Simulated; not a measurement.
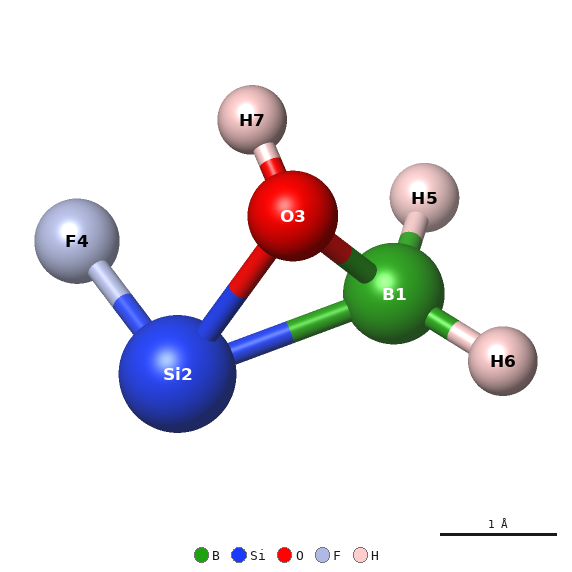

The view is orthographic, and the bar gives the scale. Charge −1, singlet. Computed geometry: PBE0-D4/def2-TZVPD optimisation. No frequency run is at hand to confirm it as a minimum.

Write Cartesian coordinates in Å in the frame of the picture: x to the right, y up, z towards the viewer, origin at the mean of the atomic positions.

```xyz
7
BFH3OSi
B    0.78  -0.31  -0.17
Si  -1.08  -1.00   0.05
O   -0.09   0.36   1.01
F   -1.95   0.14  -0.86
H    1.05   0.52  -1.02
H    1.73  -0.89   0.33
H   -0.44   1.19   0.67
```

Timing: the PBE0-D4/def2-TZVPD run behind this (7 atoms in its input) took 49 s on 2 threads of Arm Neoverse V2. The host was shared, so the time is rough. The program was a development build.
